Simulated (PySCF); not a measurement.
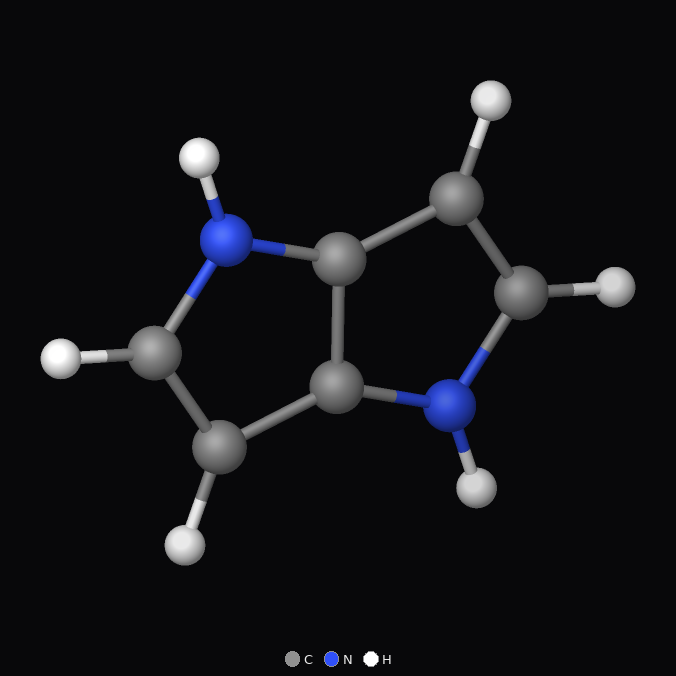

Source: calculation with PySCF.

Rendered structure (ball-and-stick style). Every bond is drawn as one stick, whatever its order.

**What is the molecular formula?**

C₆H₆N₂, 14 atoms: 6 carbon, 6 hydrogen and 2 nitrogen.

**Which point group does it belong to?**

C2h.

The PBE0-D3(BJ)/def2-SVP geometry optimisation behind this (14 atoms in its input) took 32 s of wall time on one thread (processor not recorded).
